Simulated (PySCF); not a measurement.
**Run report: C₃H₇FOSi, geometry relaxation**

The run: geometry relaxation of C₃H₇FOSi. Method and program: PBE0-D3(BJ)/def2-SVP geometry optimisation, gas phase (PySCF 2.14.0).

It belongs to a series of runs on one base structure; here: constitutional isomer.

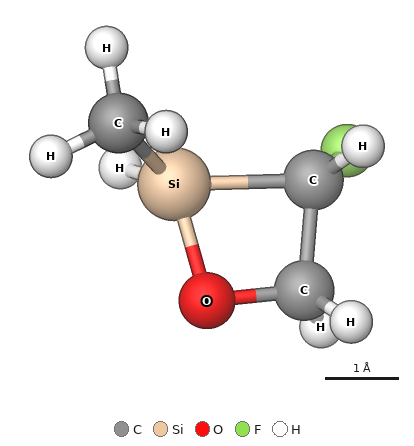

The input geometry (ball-and-stick view, seen at a tilt). Bond lengths as drawn: C–C 1.53 Å, C–F 1.37 Å, C–H 1.06 to 1.11 Å, C–O 1.38 Å, C–Si 1.90 to 1.93 Å, H–Si 1.45 Å and O–Si 1.67 Å.

**Input file**
```
{"job": {"xc": "PBE0", "basis": "def2-SVP", "d3": "d3bj", "grid": 1, "shake": 0.01, "kind": "geom"}, "charge": 0, "multiplicity": 1}
C      1.831700     0.263710     1.077260
Si     0.601980    -0.503280    -0.150950
O      0.109770     0.499050    -1.394880
C     -1.244910     0.445930    -1.148450
C     -1.293370    -0.344350     0.156600
F     -2.055080    -1.482790     0.096010
H      1.450790     1.228960     1.468960
H      2.023150    -0.369550     1.901890
H      2.755440     0.491480     0.599500
H      0.973830    -1.834430    -0.605550
H     -1.778180    -0.106810    -1.941110
H     -1.671820     1.456960    -1.079740
H     -1.697470     0.238230     1.010130
```

The first line tells a small driver script what to run in PySCF; the rest is the geometry in Å.

Launch command:
```bash
OMP_NUM_THREADS=1 python <driver script> task.json out
```

**Output**
```
step   0  E = -582.34571816  max force = 0.038027
step   1  E = -582.35239442  max force = 0.008130
step   2  E = -582.35283383  max force = 0.003187
step   3  E = -582.35288176  max force = 0.000684
step   4  E = -582.35288900  max force = 0.000261
optimisation converged
```

**Trajectory as extended XYZ (Å, eV, eV/Å), 5 frames, from step=0 to step=4**
```
13
Properties=species:S:1:pos:R:3:forces:R:3 step=0 energy=-15846.43413
C     1.8317    0.2637    1.0773   -1.7715   0.8982  -1.0198
Si    0.6020   -0.5033   -0.1510   -0.2224   0.5488   1.3618
O     0.1098    0.4990   -1.3949    1.9555   0.7766  -1.1072
C    -1.2449    0.4459   -1.1484   -1.3672  -0.1161   0.0346
C    -1.2934   -0.3443    0.1566   -0.3834  -0.1118   0.7557
F    -2.0551   -1.4828    0.0960   -0.0749  -0.3598  -0.1636
H     1.4508    1.2290    1.4690   -0.0902  -0.2807  -0.1393
H     2.0231   -0.3695    1.9019    0.2725  -1.0942   1.2370
H     2.7554    0.4915    0.5995    1.2412   0.1588  -0.6628
H     0.9738   -1.8344   -0.6056    0.3624  -0.6320  -0.1647
H    -1.7782   -0.1068   -1.9411   -0.1757  -0.0160  -0.0148
H    -1.6718    1.4570   -1.0797   -0.1276   0.1646  -0.0086
H    -1.6975    0.2382    1.0101    0.3814   0.0637  -0.1084
13
Properties=species:S:1:pos:R:3:forces:R:3 step=1 energy=-15846.61580
C     1.9585    0.2046    1.0775    0.0465  -0.1662   0.3341
Si    0.6974   -0.5940   -0.0410    0.2200   0.0864  -0.2475
O     0.2484    0.4228   -1.3281   -0.4180  -0.0596   0.0953
C    -1.1683    0.3379   -1.0514    0.4018   0.0021  -0.0310
C    -1.1878   -0.4682    0.2618    0.0782  -0.0410  -0.0035
F    -1.9367   -1.6189    0.1950    0.0415   0.0531   0.0209
H     1.5793    1.1612    1.4617   -0.0332   0.0746   0.0369
H     2.1908   -0.4483    1.9450   -0.0478   0.1480  -0.2151
H     2.9094    0.4138    0.5540   -0.1627  -0.1111  -0.0467
H     1.1667   -1.9474   -0.4683   -0.0551  -0.0003   0.0188
H    -1.7051   -0.2172   -1.8389   -0.0014  -0.0275  -0.0272
H    -1.5986    1.3503   -0.9758    0.0009   0.0142   0.0046
H    -1.5200    0.1241    1.1278   -0.0707   0.0273   0.0604
13
Properties=species:S:1:pos:R:3:forces:R:3 step=2 energy=-15846.62776
C     1.9459    0.2033    1.0852   -0.0227   0.0116   0.1496
Si    0.7069   -0.5873   -0.0556    0.0366   0.0417  -0.0837
O     0.2430    0.4275   -1.3375   -0.1249  -0.0431   0.0384
C    -1.1632    0.3364   -1.0520    0.1639   0.0344  -0.0429
C    -1.1726   -0.4630    0.2645    0.0251  -0.0040   0.0518
F    -1.9171   -1.6153    0.2077   -0.0249  -0.0250   0.0054
H     1.5667    1.1612    1.4742    0.0105  -0.0172  -0.0241
H     2.1759   -0.4535    1.9412   -0.0080   0.0154  -0.0502
H     2.8893    0.4033    0.5527   -0.0066  -0.0202  -0.0249
H     1.1641   -1.9446   -0.4798   -0.0055   0.0092  -0.0070
H    -1.7010   -0.2261   -1.8351   -0.0148  -0.0054   0.0015
H    -1.5976    1.3476   -0.9785   -0.0192   0.0027  -0.0046
H    -1.5062    0.1311    1.1321   -0.0095   0.0000  -0.0093
13
Properties=species:S:1:pos:R:3:forces:R:3 step=3 energy=-15846.62907
C     1.9419    0.2035    1.0911   -0.0130   0.0115   0.0139
Si    0.7107   -0.5829   -0.0612   -0.0091   0.0143  -0.0008
O     0.2405    0.4291   -1.3417   -0.0211  -0.0152   0.0119
C    -1.1613    0.3360   -1.0534    0.0352   0.0136  -0.0188
C    -1.1678   -0.4620    0.2654    0.0046  -0.0090   0.0169
F    -1.9123   -1.6155    0.2120   -0.0110  -0.0054   0.0001
H     1.5639    1.1607    1.4803    0.0044   0.0016  -0.0097
H     2.1697   -0.4582    1.9412   -0.0003  -0.0164   0.0043
H     2.8846    0.4003    0.5562    0.0142   0.0009  -0.0007
H     1.1676   -1.9388   -0.4879    0.0094   0.0065  -0.0110
H    -1.7012   -0.2304   -1.8326   -0.0065   0.0011   0.0007
H    -1.6001    1.3458   -0.9818   -0.0104  -0.0029  -0.0011
H    -1.5023    0.1332    1.1319    0.0037  -0.0006  -0.0059
13
Properties=species:S:1:pos:R:3:forces:R:3 step=4 energy=-15846.62926
C     1.9411    0.2038    1.0937   -0.0030   0.0052  -0.0134
Si    0.7117   -0.5807   -0.0625   -0.0076   0.0043   0.0112
O     0.2393    0.4305   -1.3424   -0.0011   0.0005   0.0013
C    -1.1613    0.3356   -1.0544    0.0008   0.0030  -0.0027
C    -1.1668   -0.4625    0.2651   -0.0037  -0.0130  -0.0025
F    -1.9116   -1.6161    0.2121   -0.0020   0.0023   0.0016
H     1.5639    1.1611    1.4830    0.0028   0.0016  -0.0012
H     2.1664   -0.4613    1.9419   -0.0025  -0.0086   0.0080
H     2.8852    0.3997    0.5603    0.0067   0.0001   0.0062
H     1.1722   -1.9342   -0.4928    0.0079   0.0038  -0.0073
H    -1.7014   -0.2323   -1.8327    0.0005   0.0010   0.0000
H    -1.6031    1.3442   -0.9833   -0.0037  -0.0015   0.0002
H    -1.5017    0.1329    1.1312    0.0050   0.0012  -0.0013
```

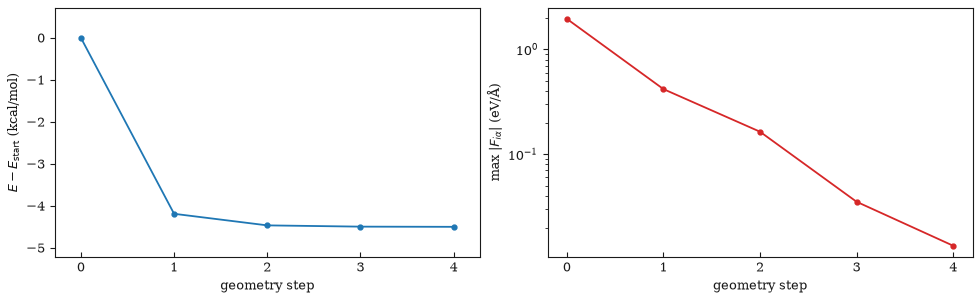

Progress of the relaxation, step by step (steps are counted from 0).

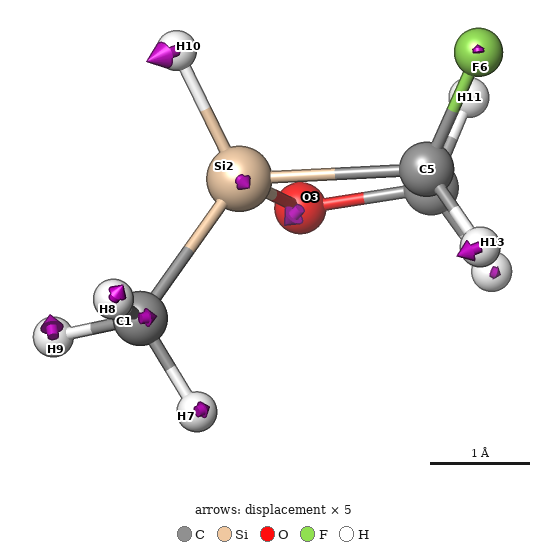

The starting structure with the displacements as pink arrows, magnified 5 times (ball-and-stick view, seen at a tilt). The two geometries are laid on each other by the best rigid fit. The energy falls by 4.50 kcal/mol in 4 geometry steps. The largest force component goes from 2 to 0.013 eV/Å. The largest move after the best rigid fit is that of H10, 0.082 Å. By element the largest moves are H 0.082 Å, O 0.056 Å, C 0.039 Å, Si 0.035 Å, F 0.017 Å. Among the contacts that change: O3–C4 1.378 → 1.433 Å, C1–H8 1.057 → 1.101 Å, C1–Si2 1.900 → 1.861 Å, Si2–H10 1.455 → 1.493 Å. Among the angles that change: Si2–C5–H13 121.6° → 117.8°, F6–C5–H13 105.5° → 108.6°, Si2–O3–C4 97.7° → 94.6°. (Atoms are counted from 1 in the order of the input.)

**Key numbers**

- outcome: converged
- total energy: −582.352889 hartree
- dipole moment: 2.01 D
- point group: C1
- hardware: 1 CPU thread, shared host
- wall time: 33 s
- peak memory: 0.52 GiB

Hardware used: one thread of Arm Neoverse V1. The machine was shared with other jobs.
